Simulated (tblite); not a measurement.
## C$_{8}$H$_{9}$BN$_{2}$S: geometry relaxation (part 1 of 4)

System: C$_{8}$H$_{9}$BN$_{2}$S, SMILES CB(C)c1cccc2nsnc12.
Method: GFN2-xTB geometry optimisation, gas phase (tblite 0.8.0).

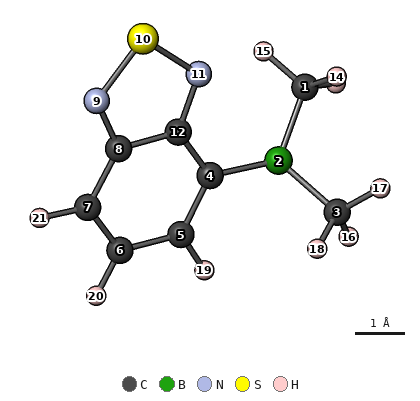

Figure 1. The input geometry (ball-and-stick view, seen at a tilt; atoms are numbered from 1 in the order of the input). Bond lengths as drawn: B–C 1.56 to 1.62 Å, C–C 1.36 to 1.40 Å, C–H 1.07 to 1.13 Å, C–N 1.33 Å and N–S 1.60 to 1.70 Å.

### Results in brief

```csv
quantity,value
outcome,converged
total energy,−871.4275 eV
hardware,"1 CPU thread, shared host"
wall time,1.2 s
peak memory,0.18 GiB
```

### The input
```
{"job": {"kind": "relax", "xc": "GFN2-xTB", "basis": "xTB"}, "charge": 0, "multiplicity": 1}
C      2.300800     1.001500    -0.641600
B      1.403900    -0.303400    -0.385100
C      2.220400    -1.454400     0.407200
C     -0.139000    -0.208500    -0.209300
C     -0.901700    -1.338200    -0.440900
C     -2.278000    -1.311800    -0.312200
C     -2.911700    -0.149900     0.079300
C     -2.119100     0.972400     0.332600
N     -2.514200     2.178300     0.714500
S     -1.374400     3.278100     0.921800
N     -0.202600     2.135000     0.476600
C     -0.768200     0.968900     0.200900
H      3.144900     0.744000    -1.275200
H      2.726400     1.328200     0.338500
H      1.670000     1.850600    -1.016600
H      2.572400    -2.213400    -0.295700
H      3.033200    -1.011400     1.036600
H      1.465200    -1.908400     1.107700
H     -0.448700    -2.285200    -0.758100
H     -2.891300    -2.175000    -0.491300
H     -3.997400    -0.080500     0.210000
```

The first line tells a small driver script what to run in tblite; the rest is the geometry in Å.

Command:
```bash
OMP_NUM_THREADS=1 python <driver script> task.json out
```

### What the program printed
```
step      E/eV     max force
  0    -870.37574    3.641
  1    -870.98304    1.766
  2    -871.18274    0.752
  3    -871.22268    0.580
  4    -871.25460    0.392
  5    -871.27976    0.436
  6    -871.30046    0.339
  7    -871.31315    0.240
  8    -871.32329    0.223
  9    -871.33334    0.256
 10    -871.34234    0.236
 11    -871.34852    0.207
 12    -871.35324    0.217
 13    -871.35808    0.181
 14    -871.36320    0.166
 15    -871.36779    0.139
 16    -871.37160    0.130
 17    -871.37516    0.128
 18    -871.37860    0.137
 19    -871.38151    0.132
 20    -871.38386    0.122
 21    -871.38602    0.107
 22    -871.38837    0.114
 23    -871.39103    0.117
 24    -871.39367    0.125
 25    -871.39573    0.103
 26    -871.39715    0.079
 27    -871.39827    0.074
 28    -871.39941    0.108
 29    -871.40071    0.120
 30    -871.40210    0.095
 31    -871.40352    0.087
 32    -871.40493    0.075
 33    -871.40622    0.079
 34    -871.40714    0.078
 35    -871.40773    0.071
 36    -871.40824    0.060
 37    -871.40884    0.064
 38    -871.40956    0.067
 39    -871.41021    0.049
 40    -871.41065    0.038
 41    -871.41100    0.056
 42    -871.41142    0.073
 43    -871.41194    0.071
 44    -871.41244    0.048
 45    -871.41287    0.042
 46    -871.41327    0.048
 47    -871.41372    0.049
 48    -871.41417    0.054
 49    -871.41450    0.038
 50    -871.41471    0.031
 51    -871.41490    0.044
 52    -871.41511    0.040
 53    -871.41532    0.030
 54    -871.41551    0.033
 55    -871.41571    0.035
 56    -871.41593    0.034
 57    -871.41617    0.036
 58    -871.41643    0.038
 59    -871.41670    0.041
 60    -871.41707    0.049
 61    -871.41757    0.053
 62    -871.41811    0.056
 63    -871.41859    0.045
 64    -871.41898    0.048
 65    -871.41932    0.045
 66    -871.41966    0.049
 67    -871.42004    0.046
 68    -871.42041    0.045
 69    -871.42080    0.038
 70    -871.42118    0.035
 71    -871.42155    0.047
 72    -871.42183    0.035
 73    -871.42207    0.037
 74    -871.42222    0.028
 75    -871.42232    0.026
 76    -871.42240    0.022
 77    -871.42250    0.022
 78    -871.42259    0.021
 79    -871.42269    0.024
 80    -871.42280    0.025
 81    -871.42294    0.026
 82    -871.42306    0.022
 83    -871.42315    0.021
 84    -871.42324    0.024
 85    -871.42336    0.030
 86    -871.42357    0.047
 87    -871.42388    0.054
 88    -871.42428    0.050
 89    -871.42469    0.060
 90    -871.42456    0.100
 91    -871.42534    0.051
 92    -871.42564    0.045
 93    -871.42651    0.034
 94    -871.42663    0.029
 95    -871.42684    0.018
 96    -871.42692    0.019
 97    -871.42700    0.020
 98    -871.42705    0.016
 99    -871.42710    0.015
100    -871.42716    0.017
101    -871.42723    0.023
102    -871.42729    0.020
103    -871.42734    0.013
104    -871.42736    0.013
105    -871.42739    0.011
106    -871.42742    0.015
107    -871.42746    0.017
108    -871.42749    0.012
109    -871.42752    0.009
```

### Trajectory as extended XYZ (Å, eV, eV/Å), 39 of the 110 frames kept, from step=0 to step=109
```
21
Properties=species:S:1:pos:R:3:forces:R:3 step=0 energy=-870.37574
C     2.3008    1.0015   -0.6416   -0.9880   0.2900   0.2100
B     1.4039   -0.3034   -0.3851    1.3770   0.9510   1.5380
C     2.2204   -1.4544    0.4072   -1.2700   0.2360   0.4940
C    -0.1390   -0.2085   -0.2093    1.5880  -1.4890  -0.8920
C    -0.9017   -1.3382   -0.4409    0.5010  -0.1590  -0.1570
C    -2.2780   -1.3118   -0.3122   -1.3760   0.8100   0.4350
C    -2.9117   -0.1499    0.0793   -0.7430  -0.5120  -0.0200
C    -2.1191    0.9724    0.3326   -2.4920   0.9060   0.5310
N    -2.5142    2.1783    0.7145   -2.8310   1.2270   0.6490
S    -1.3744    3.2781    0.9218    1.0920  -3.3080  -1.0590
N    -0.2026    2.1350    0.4766    0.7220   1.5160   0.3990
C    -0.7682    0.9689    0.2009    2.5800   0.4710  -0.2660
H     3.1449    0.7440   -1.2752   -0.0580   0.4300  -0.1580
H     2.7264    1.3282    0.3385   -0.3910  -0.2510  -0.7990
H     1.6700    1.8506   -1.0166    1.0340  -0.7240   0.0810
H     2.5724   -2.2134   -0.2957    0.2070   0.0810   0.5050
H     3.0332   -1.0114    1.0366   -0.5830  -0.6900  -0.8700
H     1.4652   -1.9084    1.1077    1.0350  -0.0300  -0.5650
H    -0.4487   -2.2852   -0.7581    0.0300   0.5830   0.1620
H    -2.8913   -2.1750   -0.4913    0.0270  -0.2660  -0.1030
H    -3.9974   -0.0805    0.2100    0.5380  -0.0720  -0.1160
21
Properties=species:S:1:pos:R:3:forces:R:3 step=3 energy=-871.22268
C     2.2859    1.0031   -0.6398    0.1320   0.0450  -0.0600
B     1.4549   -0.2703   -0.3168   -0.0900   0.1620   0.4780
C     2.1901   -1.4469    0.4127   -0.0310  -0.1110   0.0570
C    -0.0932   -0.2348   -0.2366   -0.0870   0.2020  -0.0130
C    -0.9038   -1.3361   -0.4440   -0.0400   0.1870  -0.0140
C    -2.3040   -1.2946   -0.3013    0.1520   0.0230   0.0050
C    -2.9283   -0.1439    0.0855   -0.2710   0.1540   0.1050
C    -2.1605    1.0030    0.3460    0.0750   0.0840  -0.0150
N    -2.6100    2.2050    0.7331    0.2110  -0.2040  -0.0450
S    -1.3407    3.1803    0.8906   -0.1620   0.1200   0.0670
N    -0.1776    2.1629    0.4834   -0.0790  -0.5520  -0.1600
C    -0.7264    0.9717    0.1891   -0.2910  -0.1000  -0.1270
H     3.1335    0.7679   -1.2779    0.0220   0.2320  -0.1510
H     2.7125    1.3227    0.3100    0.0440   0.1430  -0.0140
H     1.7058    1.8328   -1.0222    0.1660   0.0500  -0.2410
H     2.5774   -2.2037   -0.2682    0.0530   0.0260   0.1300
H     3.0120   -1.0436    1.0016    0.1270  -0.2700  -0.1100
H     1.4965   -1.9217    1.0968    0.0850  -0.3490   0.0990
H    -0.4463   -2.2679   -0.7539   -0.0160   0.1110   0.0180
H    -2.8893   -2.1844   -0.4952    0.0760   0.0640   0.0060
H    -3.9974   -0.0846    0.2067   -0.0740  -0.0190  -0.0150
21
Properties=species:S:1:pos:R:3:forces:R:3 step=6 energy=-871.30046
C     2.2978    1.0093   -0.6443    0.0030   0.0990   0.0240
B     1.4554   -0.2447   -0.2527    0.0030  -0.0580  -0.1590
C     2.1807   -1.4581    0.4250    0.0430  -0.0640   0.1730
C    -0.0946   -0.2222   -0.2415    0.0270  -0.0830   0.1010
C    -0.9051   -1.3169   -0.4476   -0.0770  -0.0900  -0.0240
C    -2.3041   -1.2792   -0.2965   -0.0090   0.0150  -0.0650
C    -2.9470   -0.1360    0.0936   -0.1780  -0.2340  -0.0830
C    -2.1732    1.0018    0.3417   -0.1970  -0.0050  -0.0440
N    -2.6094    2.1974    0.7355   -0.0120   0.1200   0.0500
S    -1.3408    3.1693    0.8903    0.1570  -0.0610   0.0060
N    -0.1851    2.1256    0.4713   -0.1170   0.3150   0.0410
C    -0.7521    0.9588    0.1710   -0.0080   0.1100   0.0200
H     3.1369    0.7987   -1.2980    0.0970  -0.0380  -0.0450
H     2.7180    1.3432    0.3026    0.1360   0.2180  -0.0160
H     1.7315    1.8366   -1.0540   -0.0050   0.0170  -0.0950
H     2.5842   -2.2012   -0.2536   -0.0620  -0.0330  -0.1930
H     3.0276   -1.0831    0.9863    0.1890  -0.0990   0.1800
H     1.5125   -1.9703    1.1092    0.0530  -0.1910   0.0870
H    -0.4485   -2.2491   -0.7506   -0.0140   0.0230  -0.0090
H    -2.8774   -2.1757   -0.4945    0.0450   0.0540   0.0190
H    -4.0164   -0.0869    0.2061   -0.0760  -0.0140   0.0330
21
Properties=species:S:1:pos:R:3:forces:R:3 step=9 energy=-871.33334
C     2.3080    1.0213   -0.6450    0.0420  -0.0560  -0.0120
B     1.4597   -0.2413   -0.2366    0.1440  -0.0690   0.0270
C     2.1858   -1.4715    0.4473    0.1050   0.0050  -0.0590
C    -0.0966   -0.2205   -0.2311    0.0040   0.0330   0.0330
C    -0.9100   -1.3120   -0.4505    0.0520   0.0590   0.0430
C    -2.3070   -1.2729   -0.3027   -0.0830  -0.0140  -0.0320
C    -2.9703   -0.1446    0.0902    0.1090   0.2310  -0.0100
C    -2.1960    1.0022    0.3345    0.0550   0.0910   0.0190
N    -2.6116    2.2042    0.7415   -0.1440   0.0140   0.0090
S    -1.3337    3.1668    0.8950   -0.2030   0.1140   0.0630
N    -0.1976    2.1305    0.4653    0.0690  -0.0910  -0.0620
C    -0.7686    0.9618    0.1642    0.0530   0.0090   0.0300
H     3.1470    0.8092   -1.3095   -0.0440  -0.0780   0.1220
H     2.7369    1.3809    0.2937    0.0430   0.1240  -0.1460
H     1.7429    1.8400   -1.0808   -0.0270  -0.0650   0.0210
H     2.5768   -2.1995   -0.2670   -0.1260   0.1140  -0.0430
H     3.0550   -1.1177    1.0005   -0.0390  -0.1300   0.0870
H     1.5289   -2.0165    1.1253    0.1230   0.0170  -0.0230
H    -0.4509   -2.2404   -0.7511   -0.0040  -0.0730  -0.0280
H    -2.8688   -2.1706   -0.4935   -0.0790  -0.1510  -0.0490
H    -4.0388   -0.0923    0.2099   -0.0520  -0.0840   0.0110
21
Properties=species:S:1:pos:R:3:forces:R:3 step=11 energy=-871.34852
C     2.3142    1.0247   -0.6452   -0.0150  -0.0820   0.0040
B     1.4712   -0.2455   -0.2309   -0.0280   0.0680   0.1930
C     2.1956   -1.4781    0.4570    0.0050   0.0410  -0.0670
C    -0.0947   -0.2193   -0.2223    0.0100   0.0060  -0.0310
C    -0.9113   -1.3093   -0.4493    0.0030   0.0580   0.0340
C    -2.3138   -1.2700   -0.3088    0.0110   0.0040   0.0100
C    -2.9784   -0.1393    0.0855    0.0580   0.0930  -0.0110
C    -2.2054    1.0105    0.3324    0.1040  -0.0250   0.0120
N    -2.6230    2.2104    0.7455    0.0210  -0.0620  -0.0380
S    -1.3413    3.1713    0.9010   -0.1340   0.0530   0.0030
N    -0.2014    2.1354    0.4602   -0.0790  -0.0250   0.0300
C    -0.7723    0.9663    0.1641   -0.0100  -0.0090   0.0150
H     3.1511    0.8063   -1.3069    0.0070  -0.0940   0.0510
H     2.7510    1.4108    0.2786    0.0030   0.0530  -0.0960
H     1.7456    1.8362   -1.0924   -0.0360  -0.1080   0.0240
H     2.5635   -2.1916   -0.2809   -0.0190   0.0540  -0.0400
H     3.0683   -1.1442    1.0169   -0.0240  -0.1010  -0.0010
H     1.5465   -2.0383    1.1317    0.0720   0.0750  -0.0600
H    -0.4530   -2.2408   -0.7532   -0.0450   0.0180   0.0170
H    -2.8699   -2.1776   -0.4962   -0.0220   0.0210  -0.0280
H    -4.0517   -0.1009    0.2128    0.1180  -0.0380  -0.0190
21
Properties=species:S:1:pos:R:3:forces:R:3 step=14 energy=-871.36320
C     2.3180    1.0185   -0.6440   -0.0050   0.0340   0.0360
B     1.4768   -0.2388   -0.1996   -0.0720   0.0560   0.0470
C     2.2047   -1.4789    0.4588   -0.0240  -0.0140   0.0430
C    -0.0917   -0.2157   -0.2163   -0.0240   0.0150   0.0600
C    -0.9128   -1.3025   -0.4452    0.0230  -0.0090  -0.0180
C    -2.3173   -1.2651   -0.3127    0.0880  -0.0270  -0.0130
C    -2.9773   -0.1308    0.0786   -0.0130  -0.1620   0.0030
C    -2.2043    1.0138    0.3318   -0.0580  -0.0680  -0.0180
N    -2.6331    2.2082    0.7442   -0.0190  -0.0280  -0.0220
S    -1.3624    3.1784    0.9047    0.0470  -0.0650  -0.0590
N    -0.2145    2.1429    0.4622   -0.0050   0.1410   0.0880
C    -0.7743    0.9702    0.1659    0.0160   0.0620   0.0260
H     3.1556    0.7887   -1.2986   -0.0080  -0.1240  -0.0240
H     2.7647    1.4454    0.2537    0.0110   0.0100   0.0520
H     1.7422    1.8168   -1.1016   -0.0590  -0.0750  -0.0650
H     2.5500   -2.1771   -0.3013    0.0400   0.0240  -0.0800
H     3.0799   -1.1813    1.0301    0.0950   0.0150  -0.0680
H     1.5691   -2.0497    1.1301   -0.1070  -0.0240  -0.0030
H    -0.4614   -2.2370   -0.7518   -0.0050   0.0310   0.0360
H    -2.8726   -2.1772   -0.5022    0.0370   0.1450  -0.0030
H    -4.0482   -0.1119    0.2127    0.0420   0.0620  -0.0180
21
Properties=species:S:1:pos:R:3:forces:R:3 step=17 energy=-871.37516
C     2.3213    1.0152   -0.6383    0.0000   0.0090   0.0140
B     1.4749   -0.2273   -0.1642    0.0840  -0.0580  -0.0370
C     2.2105   -1.4812    0.4633   -0.0120  -0.0270   0.0130
C    -0.0915   -0.2076   -0.2017    0.0450   0.0330   0.0900
C    -0.9084   -1.2953   -0.4426    0.0750   0.0180   0.0150
C    -2.3091   -1.2632   -0.3176   -0.0010   0.0190  -0.0110
C    -2.9737   -0.1369    0.0749    0.0200   0.0630   0.0520
C    -2.2061    1.0095    0.3295   -0.0040   0.0540   0.0110
N    -2.6447    2.2014    0.7388   -0.0560   0.0340  -0.0150
S    -1.3822    3.1816    0.9019   -0.0640   0.0450   0.0080
N    -0.2253    2.1596    0.4736    0.0420  -0.0760  -0.0090
C    -0.7750    0.9803    0.1722   -0.0010  -0.0070   0.0450
H     3.1550    0.7548   -1.2919   -0.1020  -0.0600   0.0260
H     2.7771    1.4766    0.2377   -0.0150  -0.0080   0.0360
H     1.7310    1.7887   -1.1188    0.0150  -0.0150  -0.0800
H     2.5418   -2.1577   -0.3276   -0.0260   0.0710   0.0260
H     3.1003   -1.2119    1.0301    0.0080   0.0390  -0.1030
H     1.5748   -2.0616    1.1267   -0.0600  -0.0570  -0.0150
H    -0.4668   -2.2316   -0.7461    0.1250  -0.0270   0.0060
H    -2.8719   -2.1627   -0.5101    0.0060  -0.0840  -0.0560
H    -4.0409   -0.1139    0.2098   -0.0800   0.0330  -0.0140
21
Properties=species:S:1:pos:R:3:forces:R:3 step=20 energy=-871.38386
C     2.3213    1.0140   -0.6318   -0.0360  -0.0430  -0.0140
B     1.4809   -0.2249   -0.1435   -0.0440  -0.0020   0.0180
C     2.2108   -1.4856    0.4686   -0.0130   0.0130  -0.0360
C    -0.0853   -0.2005   -0.1794   -0.0090  -0.0420   0.0170
C    -0.8970   -1.2893   -0.4381   -0.0310  -0.0160   0.0580
C    -2.3016   -1.2604   -0.3223   -0.0160   0.0110   0.0130
C    -2.9712   -0.1380    0.0779   -0.0200   0.0270  -0.0320
C    -2.2090    1.0120    0.3301    0.0120   0.0090   0.0370
N    -2.6588    2.2017    0.7320    0.0450   0.0420  -0.0280
S    -1.4005    3.1873    0.8988    0.0110   0.0520   0.0040
N    -0.2307    2.1679    0.4842   -0.0800  -0.0020   0.0240
C    -0.7753    0.9871    0.1841   -0.0260  -0.0450   0.0500
H     3.1421    0.7209   -1.2848    0.0040   0.0030   0.0100
H     2.7825    1.4961    0.2317   -0.0470  -0.0100  -0.0530
H     1.7253    1.7656   -1.1414    0.0630   0.0100  -0.0010
H     2.5336   -2.1365   -0.3446   -0.0380  -0.0360  -0.0030
H     3.1160   -1.2266    1.0152   -0.0530   0.0030   0.0010
H     1.5700   -2.0765    1.1210    0.0760  -0.0120  -0.0280
H    -0.4525   -2.2283   -0.7397    0.0950   0.0720   0.0270
H    -2.8674   -2.1593   -0.5233    0.0810  -0.0240  -0.0420
H    -4.0422   -0.1096    0.2050    0.0240  -0.0110  -0.0210
```

Hardware: one thread of Intel Xeon Platinum 8488C. The machine was shared with other jobs.
